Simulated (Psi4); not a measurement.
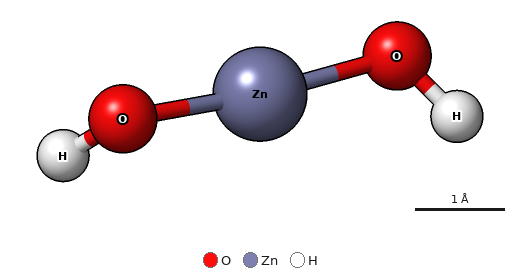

The structure as given in the input (ball-and-stick view, seen at a tilt). Sticks mark near contacts.

ZnH2O2: single-point calculation

System: ZnH2O2.
Method: PBE/def2-SVPD, RKS (Psi4 1.11).

The geometry comes from this level: PBE0-D4/def2-TZVP.

## What the program printed
```
Psi4 1.11 release

   => Loading Basis Set <=

    Name: DEF2-SVPD
    Role: ORBITAL
    Keyword: BASIS

         ---------------------------------------------------------
                                   SCF
                              RKS Reference
                        1 Threads,   1525 MiB Core
         ---------------------------------------------------------

  ==> Geometry <==

    Molecular point group: c1
    Full point group: C1

    Geometry (in Angstrom), charge = 0, multiplicity = 1:

       Center              X                  Y                   Z               Mass
    ------------   -----------------  -----------------  -----------------  -----------------
         O           -0.760614748088    -0.074873266086    -1.590668502368    15.994914619570
         ZN          -0.003314748088     0.016326733914     0.001531497632    63.929142010000
         O            0.787185251912    -0.056173266086     1.578431497632    15.994914619570
         H           -1.602014748088     0.378526733914    -1.666068502368     1.007825032230
         H            1.390585251912     0.665626733914     1.763131497632     1.007825032230

  Running in c1 symmetry.

  Rotational constants: A =     11.92366  B =      0.15330  C =      0.15321 [cm^-1]
  Rotational constants: A = 357462.47275  B =   4595.92881  C =   4593.26810 [MHz]
  Nuclear repulsion =  178.092009488127701

  Charge       = 0
  Multiplicity = 1
  Electrons    = 48
  Nalpha       = 24
  Nbeta        = 24

  ==> Algorithm <==

  SCF Algorithm Type is DF.
  DIIS enabled.
  MOM disabled.
  Fractional occupation disabled.
  Guess Type is SAD.
  Energy threshold   = 1.00e-06
  Density threshold  = 1.00e-06
  Integral threshold = 1.00e-12

  ==> Primary Basis <==

  Basis Set: DEF2-SVPD
    Blend: DEF2-SVPD
    Number of shells: 38
    Number of basis functions: 96
    Number of Cartesian functions: 105
    Spherical Harmonics?: true
    Max angular momentum: 3

  ==> DFT Potential <==

   => LibXC <=

    Version 7.1.2

   => Composite Functional: PBE <=

    PBE GGA Exchange-Correlation Functional

    Deriv               =              1
    GGA                 =           TRUE
    Meta                =          FALSE

    Exchange Hybrid     =          FALSE
    MP2 Hybrid          =          FALSE

   => Exchange Functionals <=

    1.0000     XC_GGA_X_PBE

   => Correlation Functionals <=

    1.0000     XC_GGA_C_PBE

   => LibXC Density Thresholds  <==

    XC_GGA_C_PBE:  1.00E-12
    XC_GGA_X_PBE:  1.00E-15

   => Molecular Quadrature <=

    Radial Scheme          =       TREUTLER
    Pruning Scheme         =           NONE
    Nuclear Scheme         =       TREUTLER

    Blocking Scheme        =         OCTREE
    BS radius alpha        =              1
    Pruning alpha          =              1
    Radial Points          =             75
    Spherical Points       =            302
    Total Points           =         109718
    Total Blocks           =            868
    Max Points             =            256
    Max Functions          =             95
    Weights Tolerance      =       1.00E-15

   => Loading Basis Set <=

    Name: (DEF2-SVPD AUX)
    Role: JKFIT
    Keyword: DF_BASIS_SCF

  ==> Integral Setup <==

  DFHelper Memory: AOs need 0.035 GiB; user supplied 0.884 GiB.
  SCF_SUBTYPE=INCORE selected. In-core MEM_DF algorithm will be used.
  Using in-core AOs.

  ==> MemDFJK: Density-Fitted J/K Matrices <==

    J tasked:                   Yes
    K tasked:                    No
    wK tasked:                   No
    Memory [MiB]:               905
    Algorithm:                 Core
    Schwarz Cutoff:           1E-12
    Mask sparsity (%):       0.7812
    Fitting Condition:        1E-10

   => Auxiliary Basis Set <=

  Basis Set: (DEF2-SVPD AUX)
    Blend: DEF2-UNIVERSAL-JKFIT
    Number of shells: 120
    Number of basis functions: 454
    Number of Cartesian functions: 603
    Spherical Harmonics?: true
    Max angular momentum: 6

  Cached 100.0% of DFT collocation blocks in 0.234 [GiB].

  Minimum eigenvalue in the overlap matrix is 1.3914236598E-03.
  Reciprocal condition number of the overlap matrix is 2.5610341717E-04.
    Using symmetric orthogonalization.

  ==> Pre-Iterations <==

  SCF Guess: Superposition of Atomic Densities via on-the-fly atomic UHF (no occupation information).

   -------------------------
    Irrep   Nso     Nmo
   -------------------------
     A         96      96
   -------------------------
    Total      96      96
   -------------------------

  ==> Iterations <==

                           Total Energy        Delta E     RMS |[F,P]|

   @DF-RKS iter SAD: -1927.27647040941770   -1.92728e+03   0.00000e+00
   @DF-RKS iter   1: -1928.26393165932609   -9.87461e-01   2.51704e-02 DIIS/ADIIS
   @DF-RKS iter   2: -1883.97525071338987    4.42887e+01   6.61011e-02 DIIS/ADIIS
   @DF-RKS iter   3: -1929.74902111452320   -4.57738e+01   1.33741e-02 DIIS/ADIIS
   @DF-RKS iter   4: -1929.87880411535684   -1.29783e-01   1.06416e-02 DIIS/ADIIS
   @DF-RKS iter   5: -1930.29377522613208   -4.14971e-01   2.20377e-03 DIIS/ADIIS
   @DF-RKS iter   6: -1930.30561255794260   -1.18373e-02   3.98688e-04 DIIS/ADIIS
   @DF-RKS iter   7: -1930.30599435183080   -3.81794e-04   7.46853e-05 DIIS
   @DF-RKS iter   8: -1930.30601690851995   -2.25567e-05   9.95391e-06 DIIS
   @DF-RKS iter   9: -1930.30601725094948   -3.42430e-07   2.14970e-06 DIIS
   @DF-RKS iter  10: -1930.30601723873065    1.22188e-08   2.73557e-06 DIIS
   @DF-RKS iter  11: -1930.30601726692930   -2.81987e-08   1.56031e-07 DIIS
  Energy and wave function converged.

  ==> Post-Iterations <==

   Electrons on quadrature grid:
      Ntotal   =   48.0000049014 ; deviation = 4.901e-06

    Orbital Energies [Eh]
    ---------------------

    Doubly Occupied:

       1A   -345.751612     2A    -41.715774     3A    -36.798071
       4A    -36.798040     5A    -36.796240     6A    -18.758030
       7A    -18.757949     8A     -4.653550     9A     -3.088191
      10A     -3.088135    11A     -3.085875    12A     -0.874312
      13A     -0.863853    14A     -0.496710    15A     -0.460359
      16A     -0.450876    17A     -0.442173    18A     -0.441995
      19A     -0.401232    20A     -0.379285    21A     -0.294793
      22A     -0.282790    23A     -0.253383    24A     -0.253021

    Virtual:

      25A     -0.075923    26A     -0.017466    27A     -0.013699
      28A      0.005053    29A      0.051831    30A      0.089521
      31A      0.101164    32A      0.124343    33A      0.129338
      34A      0.132462    35A      0.150050    36A      0.168574
      37A      0.178569    38A      0.192174    39A      0.207835
      40A      0.231695    41A      0.248915    42A      0.253104
      43A      0.291223    44A      0.306156    45A      0.313162
      46A      0.367867    47A      0.390744    48A      0.470440
      49A      0.481266    50A      0.487959    51A      0.524016
      52A      0.532959    53A      0.547673    54A      0.562814
      55A      0.591758    56A      0.603055    57A      0.675794
      58A      0.679502    59A      0.919263    60A      0.958223
      61A      1.098420    62A      1.101855    63A      1.214710
      64A      1.233544    65A      1.285433    66A      1.297568
      67A      1.331246    68A      1.490603    69A      1.518199
      70A      1.646947    71A      1.651203    72A      1.686727
      73A      1.711968    74A      1.750290    75A      1.776146
      76A      1.907642    77A      2.026866    78A      2.218222
      79A      2.274489    80A      2.742528    81A      2.752833
      82A      2.770374    83A      2.865098    84A      2.947072
      85A      2.948443    86A      2.957069    87A      3.220012
      88A      3.781106    89A      3.789946    90A      6.346602
      91A      6.346603    92A      6.352188    93A      6.352386
      94A      6.367413    95A      6.367705    96A      6.426874

    Final Occupation by Irrep:
              A
    DOCC [    24 ]
    NA   [    24 ]
    NB   [    24 ]

  @DF-RKS Final Energy: -1930.30601726692930

   => Energetics <=

    Nuclear Repulsion Energy =            178.0920094881277009
    One-Electron Energy =               -3044.1868409984535901
    Two-Electron Energy =                1024.3642176845614813
    DFT Exchange-Correlation Energy =     -88.5754034411648092
    Empirical Dispersion Energy =           0.0000000000000000
    VV10 Nonlocal Energy =                  0.0000000000000000
    Total Energy =                      -1930.3060172669293024

Computation Completed

Properties will be evaluated at   0.000000,   0.000000,   0.000000 [a0]

Properties computed using the SCF density matrix

 Multipole Moments:

 ------------------------------------------------------------------------------------
     Multipole            Electronic (a.u.)      Nuclear  (a.u.)        Total (a.u.)
 ------------------------------------------------------------------------------------

 L = 1.  Multiply by 2.5417464519 to convert [e a0] to [Debye]
 Dipole X            :          0.0487066           -0.1857750           -0.1370684
 Dipole Y            :         -0.2408866            0.9176193            0.6767327
 Dipole Z            :         -0.0222372            0.0852491            0.0630119
 Magnitude           :                                                    0.6933436

 ------------------------------------------------------------------------------------

	total time  =          6 seconds =       0.10 minutes

    Psi4 run time: 0:00:05.42
```

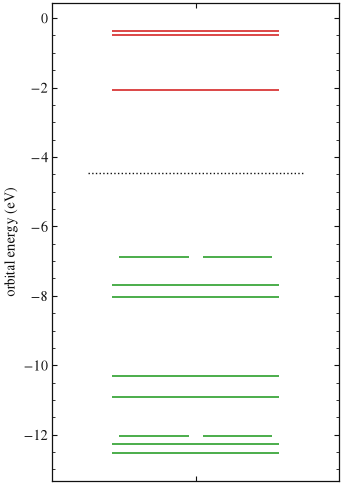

Orbital energies near the frontier; the dotted line parts filled from empty levels, and levels within 0.02 eV of each other stand side by side. Highest filled −6.88 eV, lowest empty −2.07 eV, 4.81 eV apart.

This output came from the following input.

## Input file (h2o2zn.dat)
```
memory 1.6 GB

molecule geom {
  0 1
  O     -0.713000    -0.275500    -1.616200
  Zn     0.044300    -0.184300    -0.024000
  O      0.834800    -0.256800     1.552900
  H     -1.554400     0.177900    -1.691600
  H      1.438200     0.465000     1.737600
  units angstrom
  symmetry c1
}

set basis def2-SVPD
set scf_type df

result, w = energy("pbe", return_wfn=True)
```

Run as:
```bash
psi4 -n 1 h2o2zn.dat h2o2zn.out
```

## Results in brief

```json
{"quantity": "outcome", "value": "converged"}
{"quantity": "total energy", "value": "−1930.306017 hartree"}
{"quantity": "basis functions", "value": "96"}
{"quantity": "HOMO", "value": "−6.89 eV"}
{"quantity": "LUMO", "value": "−2.07 eV"}
{"quantity": "dipole moment", "value": "1.76 D"}
{"quantity": "hardware", "value": "1 thread of Intel Xeon @ 2.50GHz (Skylake/Cascade Lake), 64 GiB of memory available, shared host"}
{"quantity": "wall time", "value": "6.9 s"}
{"quantity": "peak memory", "value": "0.49 GiB"}
```
